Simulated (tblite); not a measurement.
## Relaxed scan, with input and output: C$_{3}$HFO$_{3}$Se

C$_{3}$HFO$_{3}$Se, SMILES O=c1oc(F)c(O)[se]1, computed with GFN2-xTB relaxed scan under a harmonic restraint, gas phase (tblite 0.8.0).

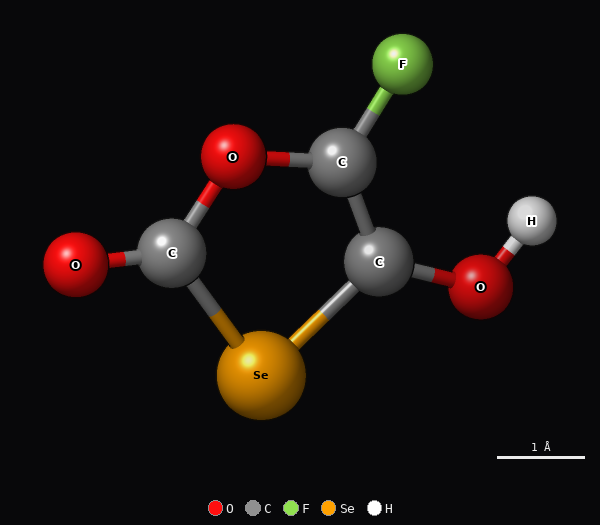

**Figure 1.** The input geometry (ball-and-stick view, seen at a tilt). Bond lengths as drawn: C–C 1.34 Å, C–F 1.34 Å, C–O 1.19 to 1.36 Å, C–Se 1.90 to 1.96 Å and H–O 0.97 Å.

### Input
```
{"job": {"xc": "GFN2-xTB", "basis": "xTB", "coordinate": [["t", [3, 5, 6, 8], 0.5], ["t", [7, 5, 6, 8], 0.5]], "kind": "drive"}, "charge": 0, "multiplicity": 1}
O     -0.678956    -2.855016    -1.803074
C      0.034041    -2.021632    -1.349038
O     -0.304677    -1.152956    -0.401181
C      0.672371    -0.279030    -0.025829
F      0.309740     0.584526     0.928382
C      1.872301    -0.345664    -0.613819
O      2.965919     0.402203    -0.405618
Se     1.889248    -1.736511    -1.901105
H      2.810940     1.069925     0.277157
```

The first line tells a small driver script what to run in tblite; the rest is the geometry in Å.

Launched with:
```bash
OMP_NUM_THREADS=1 python <driver script> task.json out
```

### Log
```
point  coordinate     E/eV
  0    -75.200     -735.25242
  1    -60.200     -735.22735
  2    -45.300     -735.19498
  3    -30.200     -735.16626
  4    -15.000     -735.15102
  5      0.100     -735.15281
  6     15.200     -735.16780
  7     30.200     -735.18786
  8     45.100     -735.20430
  9     60.000     -735.21295
 10     75.000     -735.21513
 11     90.000     -735.21506
```

### Summary

| quantity | value |
| --- | --- |
| outcome | converged |
| hardware | 1 CPU thread, shared host |
| wall time | 0.91 s |
| peak memory | 0.19 GiB |

Hardware used: one thread of Arm Neoverse V2. The machine was shared with other jobs.
